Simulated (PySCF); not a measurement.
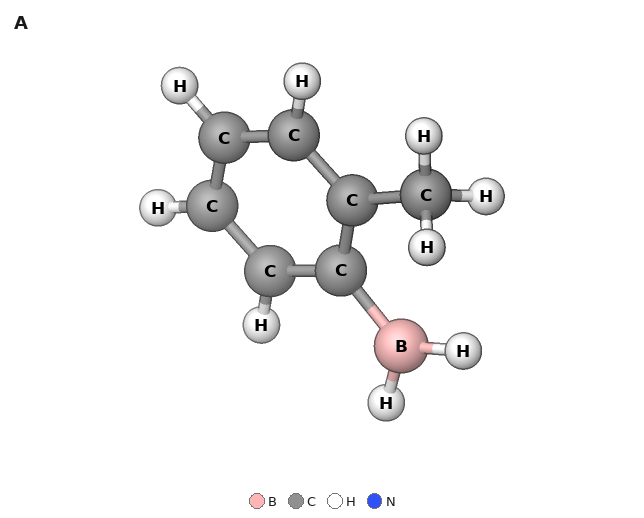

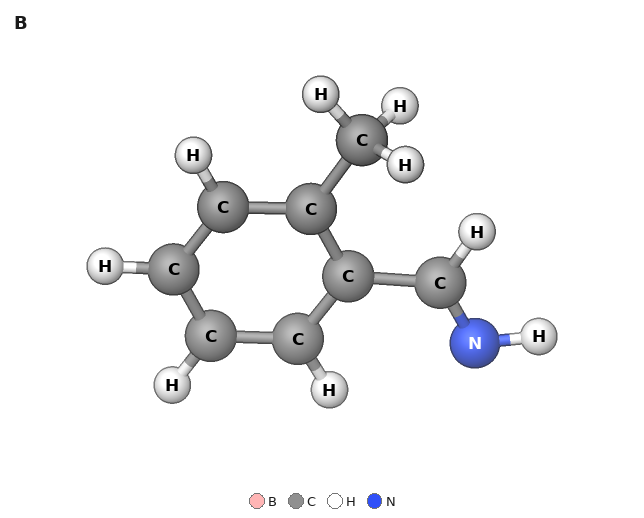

Two related species, optimised with PBE0-D3(BJ)/def2-SVP; properties computed with PySCF 2.14.0. Both: charge 0, singlet.

What are A and B?

Answer. A is C7H9B (Bc1ccccc1C), B is C8H9N ([H]/N=C/c1ccccc1C).

Compare them. With B3LYP/def2-SVPD: dipole moment (D), HOMO–LUMO gap (eV), HOMO energy (Kohn–Sham orbital) (eV), lowest vertical singlet excitation (eV), mean static polarisability (bohr³).

```
                               quantity      A      B
                      dipole moment (D)   1.60   2.16
                     HOMO–LUMO gap (eV)   4.81   5.17
   HOMO energy (Kohn–Sham orbital) (eV)  −7.03  −6.85
lowest vertical singlet excitation (eV)   4.14   4.46
     mean static polarisability (bohr³)   98.7  104.3
```

Each is one conformer, and no frequency run is at hand to confirm it as a minimum.

Wall-clock times with 17 to 18 atoms in the input: TDDFT B3LYP/def2-SVPD (2 runs), 50 to 64 s each; PBE0-D3(BJ)/def2-SVP geometry optimisation (2 runs), 57 to 76 s each. They ran on one thread (processor not recorded). Each time covers all that its run computed.
